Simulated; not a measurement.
NH₃ and related structures: several calculations on one system

**1. Relaxation**

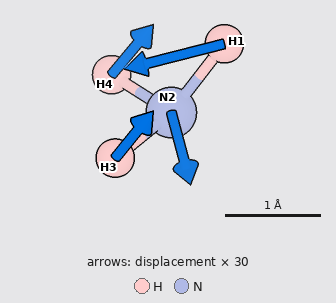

A relaxation of NH3. The starting structure is drawn; blue arrows show the displacements, magnified 30 times. The two geometries are superimposed by the best rigid fit.

The picture is a ball-and-stick view, seen from a free direction.

Level of theory: RKS PBE0-D4/def2-TZVP.

The input:
```yaml
crystal:
  periodic: [false, false, false]
  atoms:
    - {symbol: H, position_ang: [1.126904, -1.237460, 0.319479]}
    - {symbol: N, position_ang: [0.866487, -0.273566, 0.522257]}
    - {symbol: H, position_ang: [0.697632, -0.143436, 1.517586]}
    - {symbol: H, position_ang: [1.613253, 0.371541, 0.272636]}
basis:
  gaussian: {orbitals: def2-TZVP}
hamiltonian: {xc: pbe0, dispersion: d4}
relax: {f_tol: 0.005, max_steps: 200}
```

Run as
```bash
dft run in.yaml --threads 4 --pin off --events-out ev --progress --plain --max-ram 9574MiB
```

**What did the optimiser do to the structure, and how much energy did it gain?**

The energy falls by 0.022 eV in 4 geometry steps. Largest force component: 0.47 eV/Å at the start, 0.0038 eV/Å at the end. The largest move after the best rigid fit is that of H1, 0.037 Å. By element the largest moves are H 0.037 Å, N 0.031 Å. Among the contacts that change: H1–N2 1.019 → 1.013 Å. Bond angles that change, for instance: H1–N2–H3 111.0° → 107.1°.

**2. Relaxation**

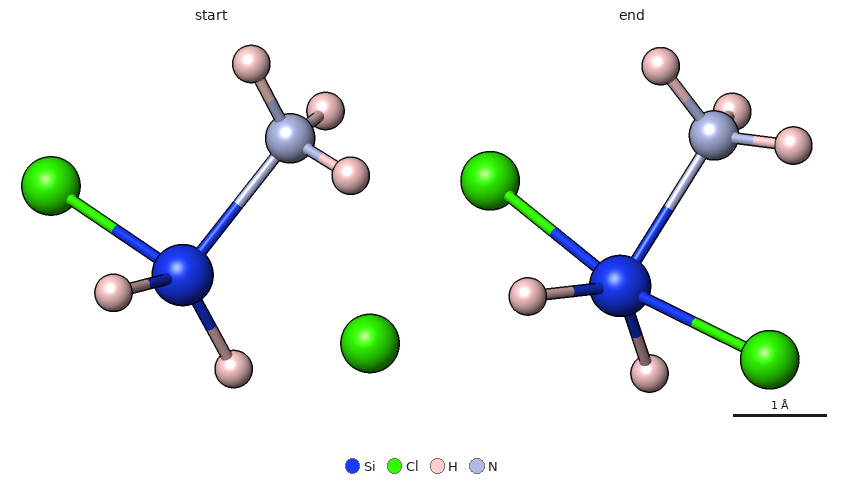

The structure of SiNH$_{5}$Cl$_{2}$ (started from a transition state, displaced along its imaginary mode) before (left) and after (right) a relaxation, at one scale.

The picture is a ball-and-stick view, seen at a tilt.

Level of theory: RKS PBE0-D4/def2-TZVP.

Input file:
```yaml
crystal:
  periodic: [false, false, false]
  atoms:
    - {symbol: Si, position_ang: [-0.699761, 0.452015, -0.339480]}
    - {symbol: Cl, position_ang: [-0.470736, -2.063978, -1.112910]}
    - {symbol: H, position_ang: [-0.437968, 0.714138, -1.756313]}
    - {symbol: H, position_ang: [-1.921547, -0.060052, 0.283410]}
    - {symbol: Cl, position_ang: [-0.540149, 2.381496, 0.510511]}
    - {symbol: H, position_ang: [0.787289, -1.124050, 0.141117]}
    - {symbol: N, position_ang: [0.832780, -0.251192, 0.505744]}
    - {symbol: H, position_ang: [0.756753, -0.278189, 1.521289]}
    - {symbol: H, position_ang: [1.693340, 0.230013, 0.246732]}
basis:
  gaussian: {orbitals: def2-TZVP}
hamiltonian: {xc: pbe0, dispersion: d4}
relax: {f_tol: 0.005, max_steps: 200}
```

Run as
```bash
dft run in.yaml --threads 4 --pin off --events-out ev --progress --plain --max-ram 9574MiB
```

Summarise the run.

Over 7 geometry steps the energy falls by 0.507 eV. The largest force component goes from 4.4 to 0.0033 eV/Å. The largest move after the best rigid fit is that of H6, 0.40 Å. Largest moves by element: H 0.40 Å, Cl 0.30 Å, Si 0.27 Å, N 0.04 Å. Near-neighbour distances that change, for instance: Cl2–H6 2.010 → 2.457 Å, Si1–Cl2 2.642 → 2.223 Å, Si1–Cl5 2.114 → 2.225 Å, H6–N7 0.947 → 1.019 Å. Bond angles that change, for instance: Si1–N7–H6 97.6° → 110.5°, Cl5–Si1–N7 95.7° → 84.0°, H3–Si1–Cl5 102.2° → 92.2°. Cost: 24 s on 4 threads of Arm Neoverse V2, on a shared host.

**3. Reaction**

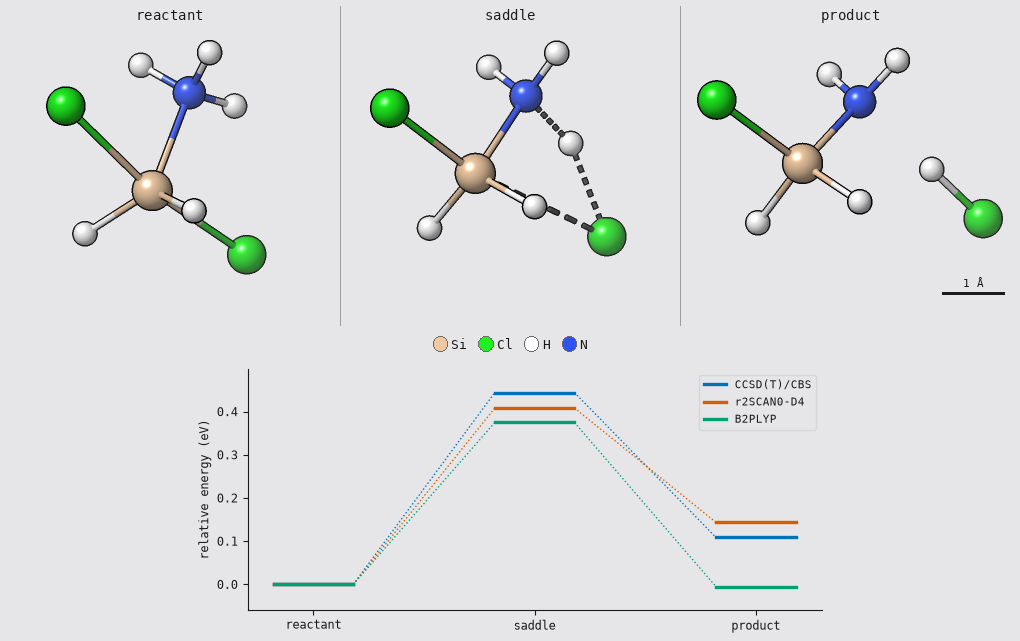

A reaction step of SiNH₅Cl₂, with its energy diagram. The picture is a ball-and-stick view, seen from a free direction. Dashed sticks mark bonds that form or break.

Stationary points at PBE0-D4/def2-TZVP, single-point energies with CCSD(T)/CBS, r2SCAN0-D4, B2PLYP (def2-TZVPP where no basis is named). The energies are electronic, without zero-point or thermal terms, and both ends are the relaxed geometries reached downhill from the saddle, with any fragments still in contact. CCSD(T)/CBS stands for a frozen-core estimate: MP2 correlation extrapolated from def2-TZVPP and def2-QZVPP, CCSD(T) minus MP2 from the smaller set.

### Describe the step and its energetics.

Counted by bonded pieces, the reactant holds SiH₅NCl₂ and the product holds HCl + SiH₄NCl. From the reactant over the saddle to the product, a bond forms: Cl–H (2.46 → 1.65 → 1.32 Å). Bonds break: Cl–Si (2.22 → 2.98 → 4.01 Å), H–N (1.02 → 1.19 → 1.84 Å). The saddle has one imaginary mode, 230i cm⁻¹. The end the reactant keeps a soft imaginary mode of 34i cm⁻¹, so it isn't quite a minimum. With CCSD(T)/CBS the barrier is 0.44 eV from the reactant and 0.34 eV from the product, and the product lies 0.11 eV above the reactant.

```
      level  barrier from the reactant (eV)  barrier from the product (eV)  the product less the reactant (eV)
CCSD(T)/CBS                            0.44                           0.34                                0.11
 r2SCAN0-D4                            0.41                           0.26                                0.14
     B2PLYP                            0.37                           0.38                               −0.01
```

Against CCSD(T)/CBS, r2SCAN0-D4 comes closest on the barrier from the reactant (−0.04 eV) and B2PLYP misses most (−0.07 eV).
